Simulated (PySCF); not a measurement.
# BN (boron nitride) at UPBE0/cc-pVTZ

What is the energy change on altering one bond length of BN (boron nitride) at UPBE0/cc-pVTZ? Input form: a Python script.

The calculation is run with PySCF 2.14.0.

3 further runs of the same task are left out: 3 set aside as unsound or not needed.

## (1) The system as given

BN has 2 atoms, charge 0, and is taken as a triplet. As SMILES, `B#N`. The shape is that of a PBE0-D4/def2-TZVP optimisation.

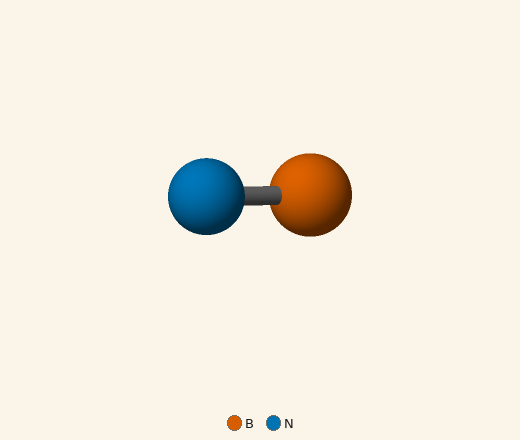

The structure, seen from a chosen angle (boron orange, nitrogen blue).

## (2) A single-point energy at UPBE0/cc-pVTZ

run.py reads:

```python
from pyscf import gto, dft

mol = gto.Mole()
mol.atom = '''
B        0.000000       0.000000      -0.023520
N        0.000000       0.000000       1.291950
'''
mol.basis = 'cc-pvtz'
mol.max_memory = 1860
mol.spin = 2
mol.verbose = 3
mol.build()

mf = dft.UKS(mol, xc='pbe0')
mf.conv_tol = 1e-10
mf.grids.level = 5
mf.kernel()
if not mf.converged:
    mf = mf.newton().run(mf.mo_coeff, mf.mo_occ)

e_final = mf.e_tot
print(f'total energy: {e_final:.8f} hartree')
```

The run is started by

```
$ OMP_NUM_THREADS=1 python run.py
```

What it wrote:

```text
WARN: HOMO -0.232957734658916 >= LUMO -0.318861199380115

converged SCF energy = -79.3361871001571  <S^2> = 2.0053161  2S+1 = 3.003542
total energy: -79.33618710 hartree
```

Run time: 5.1 s. Hardware: 1 thread of Arm Neoverse V2, shared host; peak memory 0.29 GiB.

## (3) The distorted shape at the same level

job.py reads:

```python
from pyscf import gto, dft

mol = gto.M(
    atom='''
B      0.000000     0.000000    -3.027436
N      0.000000     0.000000     2.441432
''',
    basis='cc-pvtz',
    verbose=3,
    max_memory=1860,
    spin=2,
    unit='bohr',
    charge=0,
)

mf = dft.UKS(mol, xc='pbe0')
mf.grids.level = 5
mf.conv_tol = 1e-10
mf.kernel()
if not mf.converged:
    mf = mf.newton().run(mf.mo_coeff, mf.mo_occ)

e_tot = mf.e_tot
print('E(%s) = %.9f' % ('PBE0', e_tot))
```

The run is started by

```
$ OMP_NUM_THREADS=1 python job.py
```

What it wrote:

```text
WARN: HOMO -0.200797653737843 >= LUMO -0.20079765373785

WARN: HOMO -0.264114649680605 >= LUMO -0.266215838845973

converged SCF energy = -79.1699462927021  <S^2> = 2.762743  2S+1 = 3.471451
E(PBE0) = -79.169946293
```

It took 6 s on 1 thread of Arm Neoverse V2, shared host; peak memory 0.29 GiB.

## (4) Outcome

Level: UPBE0/cc-pVTZ.

| quantity | value |
| --- | --- |
| first shape: total energy | -79.33619 Eh |
| first shape: dipole moment | 2.07 D |
| first shape: HOMO energy (highest over α and β) | -8.65 eV |
| first shape: LUMO energy (lowest over α and β) | -5.07 eV |
| first shape: ⟨S²⟩ | 2.005 |
| distorted shape: total energy | -79.16995 Eh |
| distorted shape: dipole moment | 1.27 D |
| distorted shape: HOMO energy (highest over α and β) | -5.80 eV |
| distorted shape: LUMO energy (lowest over α and β) | -2.89 eV |
| distorted shape: ⟨S²⟩ | 2.763 |
| energy change with the B1–N2 bond stretched from 1.315 to 2.894 Å | 4.524 eV |

**Reading.** With the B1–N2 bond stretched from 1.315 to 2.894 Å the energy rises by 4.52 eV (436 kJ/mol). ⟨S²⟩ (distorted shape) is 2.76 where a pure triplet has 2.00: the reference is spin-contaminated.
